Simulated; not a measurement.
GeH3OF: several calculations on one system

**1. Relaxation**

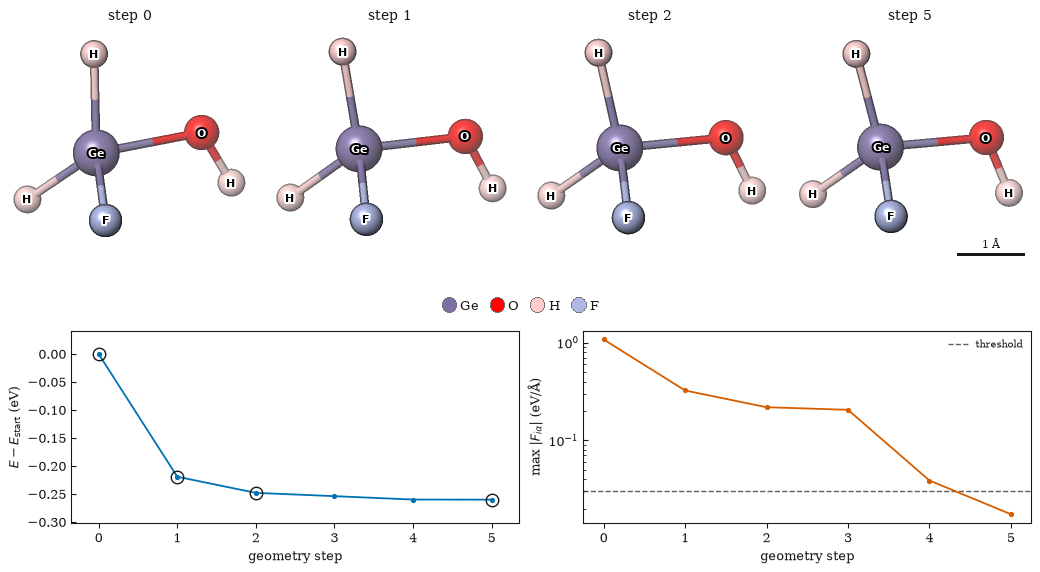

Frames of a relaxation of GeH$_{3}$OF, marked on the history of the run. A ball-and-stick model, seen at a tilt.

The run was meant to prepare an end point of a later path (reaction) calculation, from a guessed geometry; whether the relaxed structure still is that end point isn't judged here.

Method: RKS PBE0/def2-SVP. (no spin polarisation; force threshold 0.03 eV/Å; at most 50 steps)

What happens along the run?

Answer. An H atom moves most after the best rigid fit: 0.30 Å. By element the largest moves are H 0.30 Å, O 0.12 Å, F 0.11 Å, Ge 0.11 Å. Near-neighbour distances that change, for instance: Ge–O 1.757 → 1.762 Å, Ge–H 1.532 → 1.537 Å. Bond angles that change, for instance: O–Ge–H 86.6° → 106.0°, H–Ge–H 124.1° → 117.1°, O–Ge–H 117.0° → 112.3°. After 5 geometry steps the energy has fallen by 0.260 eV. Largest force component: 1.1 eV/Å at the start, 0.018 eV/Å at the end. From step 0 to 1: an H atom moves most (0.20 Å), energy −0.219 eV. From step 1 to 2: an H atom moves most (0.07 Å), energy −0.029 eV. From step 2 to 5: an H atom moves most (0.06 Å), energy −0.012 eV.

```csv
step,"E − E(0), eV","largest force component, eV/Å"
0,0.0000,1.0771
1,-0.2189,0.3238
2,-0.2477,0.2183
3,-0.2536,0.2054
4,-0.2597,0.0388
5,-0.2599,0.0175
```

**2. Relaxation**

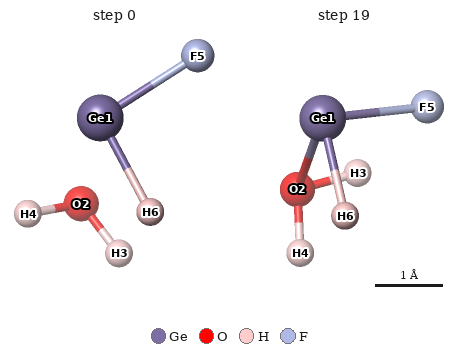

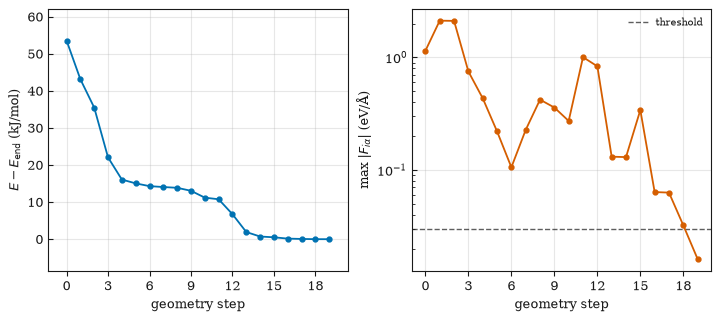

First and last geometry of a relaxation of GeH₃OF, with the history of the run. Style: ball-and-stick. Shown from a free direction.

The run was meant to prepare an end point of a later path (reaction) calculation, from a guessed geometry; whether the relaxed structure still is that end point isn't judged here.

These are results of RKS PBE0/def2-SVP, not measurements. Set-up: no spin polarisation; force threshold 0.03 eV/Å; at most 50 steps.

Q: What do the curves and the structures tell?

A: It converged. Over 19 geometry steps the energy falls by 53.6 kJ/mol. The largest force component goes from 1.1 to 0.016 eV/Å. The largest move after the best rigid fit is that of H3, 1.22 Å. By element the largest moves are H 1.22 Å, F 1.11 Å, O 0.62 Å, Ge 0.19 Å. Some distances before and after: Ge1–O2 2.949 → 2.231 Å, Ge1–F5 1.757 → 1.809 Å, O2–H4 0.983 → 0.967 Å, O2–H3 0.965 → 0.977 Å. New bonds form, among them: Ge1–O2 (2.95 → 2.23 Å). Cost: 54 s on 1 thread of Arm Neoverse V1, with other jobs on the host, peak memory 0.16 GiB.

Limits of the set-up: the start holds two separate molecules, 2.8 Å apart at their closest, whose relative position is a soft coordinate and is computed without a dispersion correction.

**3. Path**

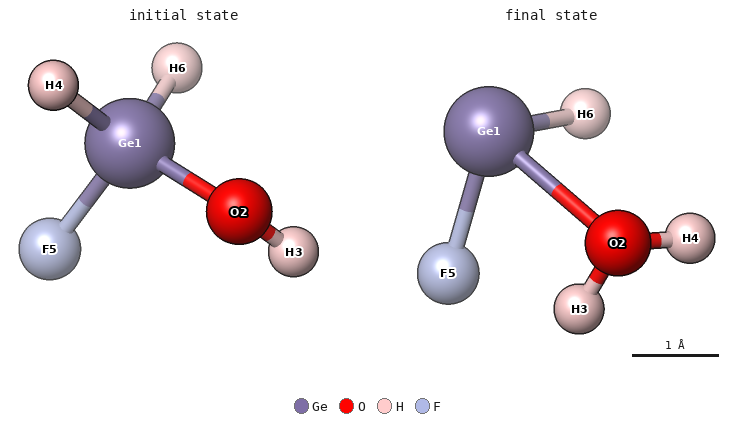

The two relaxed end points of a path for GeH$_{3}$OF. A ball-and-stick model, seen from a free direction.

Theory: RKS PBE0/def2-SVP.

Settings: 7 movable images; climbing image; force threshold 0.05 eV/Å; iteration limit 60.

Start:
```xyz
6

Ge    0.3618   -0.0719    0.0604
O     0.6492   -0.0900    1.7982
H    -0.1532   -0.1865    2.3225
H     1.7339    0.0878   -0.5906
F    -0.5822    1.3445   -0.3065
H    -0.4977   -1.2592   -0.4008
```

End:
```xyz
6

Ge    0.1410    0.5589   -0.7578
O     1.1529    0.0400    1.1616
H     0.3342    0.3033    1.6250
H     1.1909   -0.9213    1.2568
F    -1.1468    0.8709    0.4744
H    -0.1604   -1.0271   -0.8767
```

Question: What barrier does the band find between them, and by what path?

Answer: Forward barrier 60.5 kcal/mol, backward barrier 41.2 kcal/mol, with image 3 at the top; the reaction energy is +19.3 kcal/mol. A hydrogen atom shifts from one atom to another. Breaking: Ge1–H4 (1.53 → 1.62 at the top → 2.71 Å). Forming: O2–H4 (2.63 → 1.41 at the top → 0.97 Å). The band converged in 15 iterations, with a climbing image at the top. At the top, the vibrational analysis gives one imaginary mode (1433i cm⁻¹), as a transition state must have.

Energies of the converged images:

| image | path (Å) | E (kcal/mol) |
| --- | --- | --- |
| 0 | 0.00 | 0.0 |
| 1 | 0.71 | 2.2 |
| 2 | 1.41 | 18.2 |
| 3 | 2.12 | 60.5 |
| 4 | 2.76 | 28.4 |
| 5 | 3.39 | 22.9 |
| 6 | 4.03 | 22.4 |
| 7 | 4.66 | 20.7 |
| 8 | 5.30 | 19.3 |

The geometry at the top of the path:

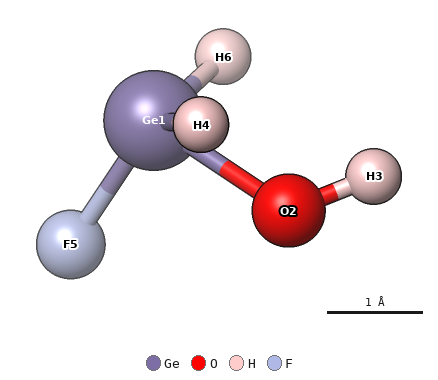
